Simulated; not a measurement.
# Scatterers in a linear Zn chain, part 2 of 5

Wanted: T(E), conductance and thermopower of the chain with each of a few defects.

DFT PBE, plane waves, PAW; relaxation of a chain's period (the session's first sound run).

So far. Step 2 (Relaxation of atoms and period): The cell's length comes to 2.569 Å with no moment. That is +13 % against the start, more than a small adjustment.

**3. Bands of the perfect wire**

This step: DFT PBE, plane waves, PAW; channels and complex bands of a perfect chain.

At the relaxed period the Bloch states of the perfect chain are found at each energy: those that move forward count the open channels, and those that decay describe how a disturbance dies away inside the wire itself. An energy step of 0.035 eV is under the 0.039 eV that the program asks for its thermal average at 300 K.

The input, input.yaml:

```yaml
crystal:
  lattice:
    - [7.5, 0.0, 0.0]
    - [0.0, 7.5, 0.0]
    - [0.0, 0.0, 2.5686676467]
  atoms:
    - { symbol: Zn, position: [0.5, 0.5, 0.0] }
kpoints:
  mp_grid: { grid: [1, 1, 32] }
scf:
  occupations: { method: fermi_dirac, width: 0.05 }
hamiltonian:
  xc: pbe
output:
  transmission:
    e_range: [-2, 2]
    de: 0.035
    kmesh: [1, 1]
    reduced_basis: true
    leads: [[0, 0]]
```

Command:

```
$ dft run input.yaml --threads 4 --pin off --max-ram 8192MiB --backend cpu --events-out ev --progress --plain --runs-dir out
```

Numbers of over 12 decimals in the logs are rounded to 6 here.

The log of the run:

```text
[...]
Crystal: 1 atoms, lattice volume = 144.488 Å³
Basis set: ecut = 420 eV, 2849 PW (Γ)
Bands: 10, of which v1, the nominal top of the filled ones, is band 6 counted from 1 (5 counted from 0)
Symmetry: 16 space group operations
[...]
k-points: 17 of 32
[...]
SCF iter   1: F=—  HF=-3318.082047 eV  |F-HF|=—  |Δ(HF+E_count)|=         —  Δρ=3.04e-3  dr2=2.24e-2  ethr=1.77e-3  ⟨swp⟩=6.1  Hψ=1076  notcnv=0
[...]
SCF iter   7: F=-3318.075556 eV  HF=-3318.075556 eV  |F-HF|=2.68e-10  |Δ(HF+E_count)|=   3.21e-7  Δρ=1.31e-6  dr2=2.77e-9  ethr=8.33e-10  ⟨swp⟩=3.6  Hψ=648  notcnv=0
SCF 1 converged in 7 iterations: F = -3318.075556 eV  dr2 = 2.77e-9
[...]
transmission: 4 of 24 steps passed
transmission: 8 of 24 steps passed
[...]
transmission: 24 of 24 steps passed
Second SCF, for the conductance: iteration 1, dr2 4.293e-4 eV
Second SCF, for the conductance: iteration 2, dr2 4.032e-5 eV
Second SCF, for the conductance: iteration 3, dr2 1.050e-5 eV
Second SCF, for the conductance: iteration 4, dr2 2.295e-7 eV
Second SCF, for the conductance: iteration 5, dr2 2.336e-9 eV
transmission: 4 of 24 steps passed
transmission: 8 of 24 steps passed
[...]
transmission: 24 of 24 steps passed
SCF converged after 7 iterations
Free energy (F): -3318.075556 eV
[...]
Internal energy: -3318.069084 eV  (E = F + TS)
E sigma→0 (E₀):  -3318.072320 eV
Entropy (-TS):   -0.006473 eV (-6.473 meV/atom)
Fermi energy:    -0.929978 eV
[...]
--- Band table (eV; the first three rows and the last of 17) ---
[...]
--- Transmission ---
  basis      : 497 plane waves across, 4 finite elements along
  points     : 1, standing for a mesh of 1 x 1
  filling    : by a second SCF (5 iterations) under fermi_dirac of width 0.025852 eV on a mesh of 1 x 1 x 146, whose Fermi level is -0.882989 eV
  energies   : 115 from -2.000000 to 1.990000 eV about the Fermi level, 0.035000 eV apart; the leads are filled to 0.000000 eV, and channels, transmission and decay are at -0.005000 eV
  crystal 0  : Zn1, at the sites [0, 0], period 2.5687 Å: whole cells are its period
    offset         : up to 0.0000 Å between an atom of the period and one for which it stands
    filled         : 0.0 meV over the level at which it is neutral
    channels       : 0.000000e0 a spin
    conductance    : 2.8711e13 S/m² at 300 K; may be off by some 0.3 % by where its bands' edges are placed, 0.1 % from the distance to neutral
    slowest decay  : 0.0150 /Å at (0.0000, 0.0000)
```

Run time: 23 s. Hardware: 4 threads of Arm Neoverse V2, shared host; peak memory 0.49 GiB.

Reading the cycles: dr2 is the Hartree energy of the density residual (eV), the measure of convergence; HF is the Harris–Foulkes estimate of the energy, which meets the free energy F at convergence.

This step gave:

```
energy at zero smearing                                         : -3318.0723 eV
channels at the energy nearest the Fermi level, one spin        : 0
conductance of the lead as this run defines it                  : 0.2084 G₀
slowest decay in the lead at the energy nearest the Fermi level : 0.015 Å⁻¹
band gap                                                        : 0.1636 eV
```

Open channels of the lead, one spin against energy, zero at the Fermi level:

| energy (eV) | open channels of the lead, one spin |
| --- | --- |
| -2.000 | 1 |
| -1.510 | 1 |
| -0.985 | 1 |
| -0.495 | 1 |
| -0.005 | 0 |
| 0.485 | 2 |
| 1.010 | 3 |
| 1.500 | 3 |

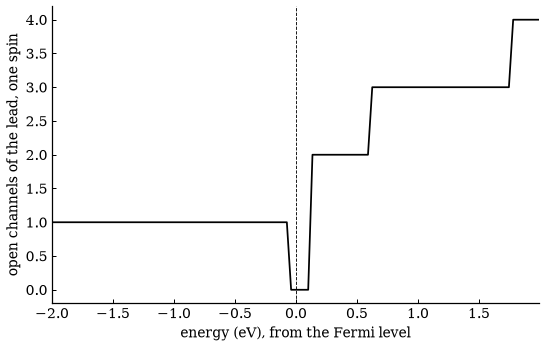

Open channels of the lead, one spin against energy.

The slowest values at each energy, most degenerate partners merged, listed up to 1.5 1/Å. Im kz of the slowest decaying states against energy, zero at the Fermi level:

| energy (eV) | decay 1 (Å⁻¹) | decay 2 (Å⁻¹) | decay 3 (Å⁻¹) | decay 4 (Å⁻¹) |
| --- | --- | --- | --- | --- |
| -2.0000 | 0.662 | 1.01 | 1.17 | 1.30 |
| -1.7550 | 0.626 | 0.977 | 1.14 | 1.28 |
| -1.5100 | 0.588 | 0.942 | 1.12 | 1.26 |
| -1.2650 | 0.544 | 0.906 | 1.09 | 1.24 |
| -0.9850 | 0.489 | 0.862 | 1.05 | 1.21 |
| -0.7400 | 0.433 | 0.823 | 1.02 | 1.19 |
| -0.4950 | 0.366 | 0.781 | 0.985 | 1.17 |
| -0.2500 | 0.283 | 0.737 | 0.951 | 1.14 |
| -0.0050 | 0.0150 | 0.159 | 0.690 | 0.916 |
| 0.2400 | 0.0327 | 0.640 | 0.879 | 1.09 |
| 0.4850 | 0.0262 | 0.586 | 0.841 | 1.07 |
| 0.7650 | 0.517 | 0.795 | 1.03 | 1.08 |
| 1.0100 | 0.449 | 0.753 | 1.00 | 1.05 |
| 1.2550 | 0.368 | 0.708 | 0.975 | 1.01 |
| 1.5000 | 0.264 | 0.660 | 0.944 | 0.981 |
| 1.7450 | 0.0599 | 0.609 | 0.911 | 0.946 |

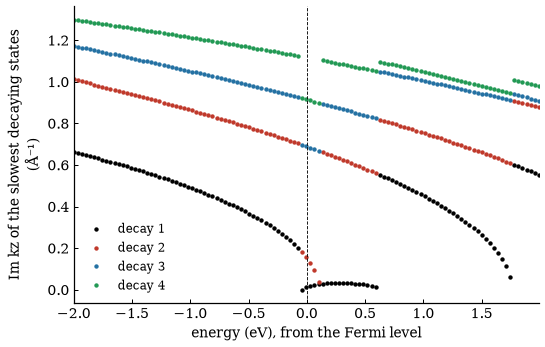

Im kz of the slowest decaying states, plotted against energy.

By hand: the program gives 2.8711 × 10^13 S/m² over the cell's cross-section of 56.25 Å² = 5.625 × 10^-19 m², so one cell conducts 1.615 × 10^-5 S. Divided by G0 = 2e²/h = 7.748 × 10^-5 S this is 0.208 G0, a resistance of 61.9 kΩ.

At the computed energy nearest the Fermi level there are 0 channels a spin, and the thermal average gives 0.208 G₀; the gap is 0.16 eV.

**4. Relaxation of the scattering region, 18 atoms, spin none, defect CCCC set into the chain**

This step: DFT PBE, plane waves, PAW; relaxation of a junction in a chain, ends held.

System of this step: linear Zn chain, CCCC set into the chain. The cell holds 18 atoms: 14 Zn and 4 C. Cell: a = 7.500 Å, b = 7.500 Å, c = 41.264 Å, α = 90.0°, β = 90.0°, γ = 90.0°. Regions: held atoms, 8 atoms (8 Zn); free atoms, 10 atoms (6 Zn and 4 C). Vacuum lies along a and b. The structure's axis is c.

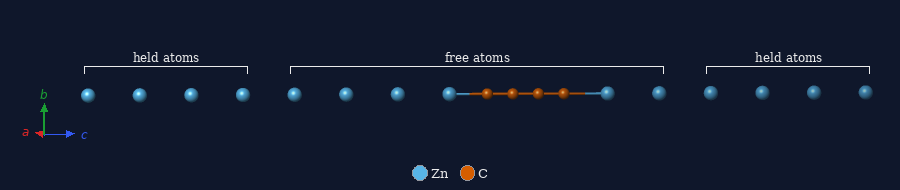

The cell of this step (zinc blue, carbon orange).

10 atoms at the defect are free to relax, while 8 stay where the perfect chain has them, so that the ends still repeat as a lead.

The input, input.yaml:

```yaml
crystal:
  lattice:
    - [7.5, 0.0, 0.0]
    - [0.0, 7.5, 0.0]
    - [0.0, 0.0, 41.2641470535]
  atoms:
    - { symbol: Zn, position: [0.5, 0.5, 0.0] }
    - { symbol: Zn, position: [0.5, 0.5, 0.062249382] }
    - { symbol: Zn, position: [0.5, 0.5, 0.124498764] }
    - { symbol: Zn, position: [0.5, 0.5, 0.186748146] }
    - { symbol: Zn, position: [0.5, 0.5, 0.248997527] }
    - { symbol: Zn, position: [0.5, 0.5, 0.311246909] }
    - { symbol: Zn, position: [0.5, 0.5, 0.373496291] }
    - { symbol: Zn, position: [0.5, 0.5, 0.435745673] }
    - { symbol: Zn, position: [0.5, 0.5, 0.626503709] }
    - { symbol: Zn, position: [0.5, 0.5, 0.688753091] }
    - { symbol: Zn, position: [0.5, 0.5, 0.751002473] }
    - { symbol: Zn, position: [0.5, 0.5, 0.813251854] }
    - { symbol: Zn, position: [0.5, 0.5, 0.875501236] }
    - { symbol: Zn, position: [0.5, 0.5, 0.937750618] }
    - { symbol: C, position: [0.5, 0.5, 0.481330039] }
    - { symbol: C, position: [0.5, 0.5, 0.512107363] }
    - { symbol: C, position: [0.5, 0.5, 0.542884686] }
    - { symbol: C, position: [0.5, 0.5, 0.57366201] }
kpoints:
  mp_grid: { grid: [1, 1, 2] }
scf:
  occupations: { method: fermi_dirac, width: 0.05 }
hamiltonian:
  xc: pbe
relax:
  constraints: [{ sites: [0, 1, 2, 3, 10, 11, 12, 13] }]
  f_tol: 0.03
  max_steps: 40
```

The log of the run:

```text
[...]
Crystal: 18 atoms, lattice volume = 2321.108 Å³
Basis set: ecut = 420 eV, 45457 PW (Γ), exchange–correlation on 108×108×576 points (8 copies of the dense FFT grid, shifted against one another)
Bands: 111, of which v1, the nominal top of the filled ones, is band 92 counted from 1 (91 counted from 0)
Symmetry: 8 space group operations
[...]
k-points: 2
[...]
SCF iter   1: F=—  HF=-47452.179340 eV  |F-HF|=—  |Δ(HF+E_count)|=         —  Δρ=3.54e-3  dr2=1.02e0  ethr=1.77e-3  ⟨swp⟩=17.0  Hψ=1323  notcnv=0
[...]
SCF iter  10: F=-47451.934686 eV  HF=-47451.934694 eV  |F-HF|=7.71e-6  |Δ(HF+E_count)|=   2.70e-6  Δρ=9.32e-6  dr2=1.05e-5  ethr=1.22e-8  ⟨swp⟩=4.0  Hψ=695  notcnv=0
SCF 1 converged in 10 iterations: F = -47451.934686 eV  dr2 = 1.05e-5
[...]
relax step   1: F+E_penalty+E_count = -47451.93468641 eV  Δ(F+E_penalty+E_count) = +0.000e0 eV  max|allowed force component| = 6.836e0 eV/Å  Δτ_max = 0.0000 Å  (10 SCF iters, dr2 threshold 2.25e-5 eV, accepted)
[...]
SCF iter   7: F=-47452.451266 eV  HF=-47452.451297 eV  |F-HF|=3.09e-5  |Δ(HF+E_count)|=   1.88e-5  Δρ=3.50e-5  dr2=4.14e-5  ethr=5.43e-8  ⟨swp⟩=3.0  Hψ=988  notcnv=0
SCF 2 converged in 7 iterations: F = -47452.451266 eV  dr2 = 4.14e-5
relax step   2: F+E_penalty+E_count = -47452.45126585 eV  Δ(F+E_penalty+E_count) = -5.166e-1 eV  max|allowed force component| = 2.257e0 eV/Å  Δτ_max = 0.1697 Å  (7 SCF iters, dr2 threshold 1.00e-4 eV, accepted)
[...]
SCF iter   7: F=-47452.532246 eV  HF=-47452.532266 eV  |F-HF|=2.03e-5  |Δ(HF+E_count)|=   9.37e-6  Δρ=3.48e-5  dr2=3.20e-5  ethr=5.43e-8  ⟨swp⟩=3.0  Hψ=997  notcnv=0
SCF 3 converged in 7 iterations: F = -47452.532246 eV  dr2 = 3.20e-5
[...]
relax step   3: F+E_penalty+E_count = -47452.53224566 eV  Δ(F+E_penalty+E_count) = -8.098e-2 eV  max|allowed force component| = 4.462e-1 eV/Å  Δτ_max = 0.1577 Å  (7 SCF iters, dr2 threshold 1.00e-4 eV, accepted)
[...]
relax step   4: F+E_penalty+E_count = -47452.53945573 eV  Δ(F+E_penalty+E_count) = -7.210e-3 eV  max|allowed force component| = 4.467e-2 eV/Å  Δτ_max = 0.0389 Å  (6 SCF iters, dr2 threshold 1.24e-5 eV, accepted)
SCF iter   1: F=—  HF=-47452.539839 eV  |F-HF|=—  |Δ(HF+E_count)|=         —  Δρ=1.26e-4  dr2=4.13e-4  ethr=2.65e-6  ⟨swp⟩=3.0  Hψ=502  notcnv=0  defer=3
[...]
SCF iter   8: F=-47452.539516 eV  HF=-47452.539516 eV  |F-HF|=6.11e-8  |Δ(HF+E_count)|=   1.95e-8  Δρ=1.02e-6  dr2=5.55e-8  ethr=5.43e-11  ⟨swp⟩=4.0  Hψ=778  notcnv=0
SCF 5 converged in 8 iterations: F = -47452.539516 eV  dr2 = 5.55e-8
relax step   5: F+E_penalty+E_count = -47452.53951563 eV  Δ(F+E_penalty+E_count) = -5.990e-5 eV  max|allowed force component| = 1.845e-2 eV/Å  Δτ_max = 0.0079 Å  (8 SCF iters, accepted)
SCF converged after 8 iterations
Free energy (F): -47452.539516 eV
[...]
Internal energy: -47452.529413 eV  (E = F + TS)
E sigma→0 (E₀):  -47452.534464 eV
Entropy (-TS):   -0.010103 eV (-0.561 meV/atom)
Fermi energy:    -1.465787 eV
[...]
--- Forces (eV/Å), atoms counted from 1 ---
  atom   1  Zn     0.00000000     0.00000000    -0.00705902
  atom   2  Zn     0.00000000     0.00000000    -0.00416574
  atom   3  Zn     0.00000000     0.00000000     0.00448270
  atom   4  Zn     0.00000000     0.00000000     0.36597293
  atom   5  Zn    -0.00000000     0.00000000    -0.01845137
  atom   6  Zn     0.00000000     0.00000000     0.00451493
  atom   7  Zn     0.00000000     0.00000000    -0.00187990
  atom   8  Zn     0.00000000     0.00000000    -0.00041006
  atom   9  Zn    -0.00000000     0.00000000     0.00220948
  atom  10  Zn     0.00000000     0.00000000     0.00241865
  atom  11  Zn     0.00000000     0.00000000    -0.26303512
  atom  12  Zn    -0.00000000     0.00000000    -0.05198018
  atom  13  Zn    -0.00000000     0.00000000    -0.02258175
  atom  14  Zn    -0.00000000     0.00000000    -0.01165489
  atom  15  C      0.00000000     0.00000000     0.00220191
  atom  16  C      0.00000000     0.00000000     0.00220258
  atom  17  C      0.00000000     0.00000000    -0.00067185
  atom  18  C      0.00000000     0.00000000    -0.00206898
  max |Σ_I F_I| component: 4.43e-5 eV/Å
--- Relaxed structure (5 steps of the walk, 5 accepted, 0 SCFs on fresh bases) ---
  F+E_penalty+E_count = -47452.53951563 eV   max|allowed force component| = 1.845e-2 eV/Å
  atoms:
    - { symbol: Zn, position: [0.5, 0.5, 0.0] }
    - { symbol: Zn, position: [0.5, 0.5, 0.062249] }
    - { symbol: Zn, position: [0.5, 0.5, 0.124499] }
    - { symbol: Zn, position: [0.5, 0.5, 0.186748] }
    - { symbol: Zn, position: [0.5, 0.5, 0.252163] }
    - { symbol: Zn, position: [0.5, 0.5, 0.316802] }
    - { symbol: Zn, position: [0.5, 0.5, 0.380240] }
    - { symbol: Zn, position: [0.5, 0.5, 0.440866] }
    - { symbol: Zn, position: [0.5, 0.5, 0.627129] }
    - { symbol: Zn, position: [0.5, 0.5, 0.687699] }
    - { symbol: Zn, position: [0.5, 0.5, 0.751002] }
    - { symbol: Zn, position: [0.5, 0.5, 0.813251854] }
    - { symbol: Zn, position: [0.5, 0.5, 0.875501] }
    - { symbol: Zn, position: [0.5, 0.5, 0.937751] }
    - { symbol: C, position: [0.5, 0.5, 0.487443] }
    - { symbol: C, position: [0.5, 0.5, 0.517500] }
    - { symbol: C, position: [0.5, 0.5, 0.550509] }
    - { symbol: C, position: [0.5, 0.5, 0.580567] }
```

The job ended after 42 s (4 threads; peak memory 3.1 GiB).

Step by step:

| step | energy less that of the first step (eV) | largest force component (eV/Å) |
| --- | --- | --- |
| 1 | 0.0000 | 6.8362 |
| 2 | -0.5166 | 2.2570 |
| 3 | -0.5976 | 0.4461 |
| 4 | -0.6048 | 0.0447 |
| 5 | -0.6048 | 0.0185 |

Forces are held to the 8 operations that the run works with; a distortion that breaks them can't arise in this run.

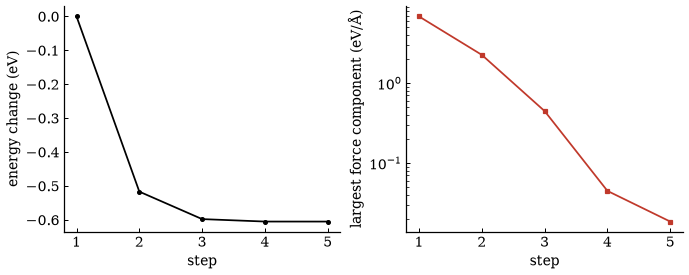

Energy and largest force along the relaxation.

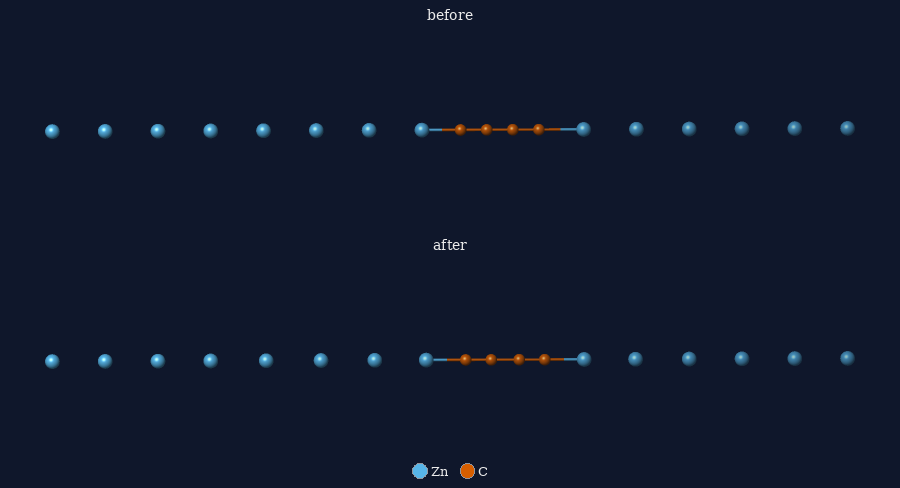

The structure before and after the relaxation, drawn at the same scale.

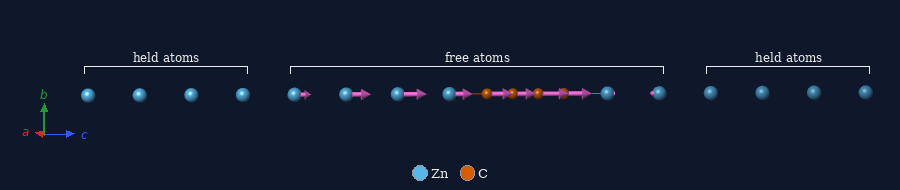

Displacements in the relaxation, exaggerated; the longest in the cell stands for 0.31 Å.

The atoms that moved most (Å):

| atom | dx | dy | dz | length |
| --- | --- | --- | --- | --- |
| C17 | 0.000 | 0.000 | 0.315 | 0.315 |
| C18 | 0.000 | 0.000 | 0.285 | 0.285 |
| Zn7 | 0.000 | 0.000 | 0.278 | 0.278 |
| C15 | 0.000 | 0.000 | 0.252 | 0.252 |
| Zn6 | 0.000 | 0.000 | 0.229 | 0.229 |
| C16 | 0.000 | 0.000 | 0.223 | 0.223 |
| Zn8 | 0.000 | 0.000 | 0.211 | 0.211 |
| Zn5 | 0.000 | 0.000 | 0.131 | 0.131 |

Numbers from this step:

- energy at zero smearing: -47452.5345 eV

The largest force component on a free atom ends at 0.018 eV/Å, under the limit of 0.03. The first C ends nearest to C at 1.24 Å and Zn at 1.92 Å.

(Continued in part 3 of 5.)

[Logs are printed without paths, hosts, clocks, repeated set-up lines and the standing remarks that a program may print on its own settings, such as how far it seeks lower states.]

[Hosts, paths, dates, database ids (printed as entryN), source tags and the programs' standing remarks are cut or masked in the printed files.]
